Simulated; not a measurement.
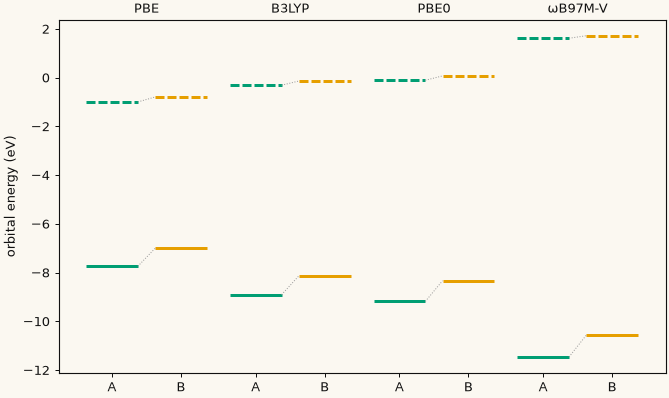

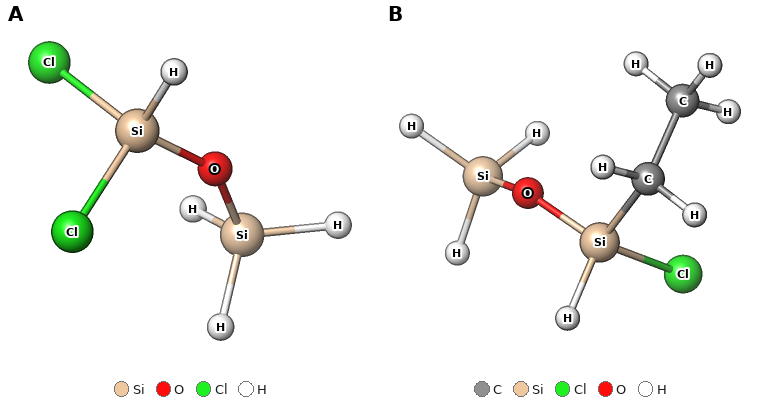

One change: A, Si₂H₄OCl₂ (SMILES [SiH3]O[SiH](Cl)Cl), becomes B, C₂H₉ClOSi₂ (SMILES CC[Si@H](Cl)O[SiH3]). Cl on Si is replaced by C₂H₅. HOMO (solid) and LUMO (dashed) computed in def2-TZVPP at PBE0-D4/def2-TZVP geometries, both minima by their frequencies, gas phase. Empty levels above zero depend strongly on the basis.

What does the change do to HOMO and LUMO?

PBE: the HOMO rises by 0.74 eV, the LUMO rises by 0.20 eV, and the separation goes from 6.74 to 6.21 eV. B3LYP: the HOMO rises by 0.77 eV, the LUMO rises by 0.17 eV, and the separation goes from 8.60 to 8.00 eV. PBE0: the HOMO rises by 0.85 eV, the LUMO rises by 0.18 eV, and the separation goes from 9.08 to 8.41 eV. ωB97M-V: the HOMO rises by 0.89 eV, the LUMO rises by 0.10 eV, and the separation goes from 13.08 to 12.29 eV.

Do the functionals agree on the effect?

They agree on the direction for both levels; the HOMO shift lies between 0.74 and 0.89 eV and the LUMO shift between 0.10 and 0.20 eV, while the separations themselves differ by up to 6.3 eV between functionals.

Caveats: one conformer of each flexible molecule.
